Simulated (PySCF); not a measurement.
## Run report: C3H7NOSi2, NMR shielding calculation

System: C3H7NOSi2.
Method: GIAO BLYP/STO-3G NMR shielding, non-relativistic, gas phase (PySCF 2.14.0).

Some settings of this run were made unusual or wrong on purpose. The geometry comes from this level: GFN2-xTB. Figures and captions count atoms from 1; the log counts them from 0 in places.

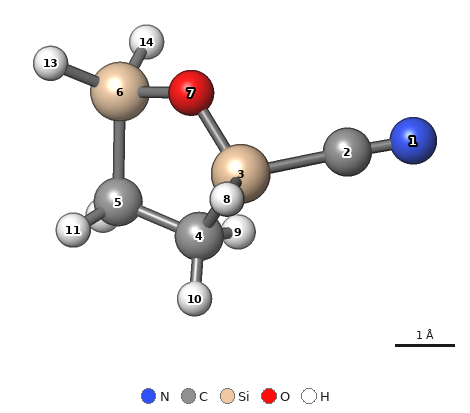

Fig. 1: The structure as given in the input (ball-and-stick view, seen at a tilt; atoms are numbered from 1 in the order of the input). Bond lengths as drawn: C–C 1.54 Å, C–H 1.09 Å, C–N 1.14 Å, C–Si 1.87 to 1.91 Å, H–Si 1.46 Å and O–Si 1.63 to 1.65 Å.

Input:
```
{"job": {"kind": "nmr", "xc": "BLYP", "basis": "STO-3G", "pop": false, "scf": {"damp": 0.9, "max_cycle": 64}}, "charge": 0, "multiplicity": 1}
N      3.281069     1.994241    -0.501460
C      2.471070     1.311628    -0.067302
Si     1.189953     0.151870     0.638515
C      0.365006    -0.888665    -0.730699
C     -1.143151    -0.918381    -0.425280
Si    -1.592519     0.694563     0.498128
O     -0.098630     1.041680     1.098650
H      1.723897    -0.533733     1.808881
H      0.526988    -0.405296    -1.697459
H      0.762979    -1.899191    -0.822211
H     -1.355937    -1.769192     0.226190
H     -1.716806    -1.081989    -1.337377
H     -2.446218     0.500004     1.661652
H     -1.968378     1.801989    -0.372394
```

The first line tells a small driver script what to run in PySCF; the rest is the geometry in Å.

Hardware: 1 CPU thread, shared host.

Command:
```bash
OMP_NUM_THREADS=1 python <driver script> task.json out
```

What the program printed:
```
damping 0.90 in the first 6 cycles
final grid: 117280 points
cycle   1  E = -817.2288215076  dE =  7.521e-01  |g| = 8.160e-01  |ddm| = 4.944e+00
cycle   2  E = -817.3172757471  dE = -8.845e-02  |g| = 6.465e-01  |ddm| = 2.632e-01
cycle   3  E = -817.3723783060  dE = -5.510e-02  |g| = 5.139e-01  |ddm| = 2.109e-01
cycle   4  E = -817.4073716963  dE = -3.499e-02  |g| = 4.064e-01  |ddm| = 1.712e-01
cycle   5  E = -817.4294546432  dE = -2.208e-02  |g| = 3.189e-01  |ddm| = 1.385e-01
cycle   6  E = -817.3465282810  dE =  8.293e-02  |g| = 6.428e-01  |ddm| = 1.377e+00
cycle   7  E = -817.2224987984  dE =  1.240e-01  |g| = 8.214e-01  |ddm| = 2.114e+00
cycle   8  E = -817.4328895378  dE = -2.104e-01  |g| = 3.488e-01  |ddm| = 1.377e+00
cycle   9  E = -817.4623135447  dE = -2.942e-02  |g| = 7.854e-02  |ddm| = 3.672e-01
cycle  10  E = -817.4639514002  dE = -1.638e-03  |g| = 2.231e-02  |ddm| = 1.145e-01
cycle  11  E = -817.4641171019  dE = -1.657e-04  |g| = 4.279e-03  |ddm| = 3.770e-02
cycle  12  E = -817.4641230155  dE = -5.914e-06  |g| = 9.584e-04  |ddm| = 6.290e-03
cycle  13  E = -817.4641233219  dE = -3.064e-07  |g| = 1.076e-04  |ddm| = 1.481e-03
cycle  14  E = -817.4641233254  dE = -3.587e-09  |g| = 3.340e-05  |ddm| = 1.764e-04
cycle  15  E = -817.4641233258  dE = -3.329e-10  |g| = 5.954e-06  |ddm| = 5.294e-05
converged SCF energy = -817.4641233258

GIAO shielding tensors (ppm)
atom      isotropic    diamagn.    paramagn.     s11        s22        s33       span
  0 N       41.236     321.715    -280.479    -98.069    -91.816    313.592    411.660
  1 C      140.945     266.504    -125.559     66.072     69.424    287.338    221.266
  2 Si     517.511     868.429    -350.918    405.807    517.634    629.092    223.284
  3 C      214.573     246.803     -32.230    197.160    212.586    233.972     36.812
  4 C      215.617     245.640     -30.024    197.095    212.606    237.148     40.054
  5 Si     507.541     868.933    -361.392    394.653    508.877    619.093    224.440
  6 O      459.782     380.296      79.485    309.555    491.809    577.982    268.427
  7 H       29.813      31.313      -1.500     25.404     26.938     37.096     11.692
  8 H       32.099      32.668      -0.569     26.566     29.513     40.219     13.654
  9 H       32.097      30.980       1.116     26.277     28.832     41.182     14.904
 10 H       32.447      31.502       0.945     27.029     28.868     41.445     14.416
 11 H       32.232      30.568       1.664     26.632     28.386     41.677     15.045
 12 H       30.273      31.493      -1.220     26.138     27.154     37.527     11.389
 13 H       30.231      32.244      -2.013     26.230     27.194     37.268     11.038
```

What the run reported:

```tsv
quantity	value
outcome	converged
total energy	−817.464123 hartree
HOMO	−2.85 eV
LUMO	2.76 eV
dipole moment	3.99 D
isotropic shielding, N	41.2 ppm
isotropic shielding, C	140.9 to 215.6 ppm
isotropic shielding, Si	507.5 to 517.5 ppm
isotropic shielding, O	459.8 ppm
isotropic shielding, H	29.8 to 32.4 ppm
wall time	7.2 s
peak memory	0.35 GiB
```

Some settings of this run were drawn to be unusual or wrong. It converged; results that depend on the unusual settings are not reference values.

Hardware used: one thread of Arm Neoverse V2. The machine was shared with other jobs.
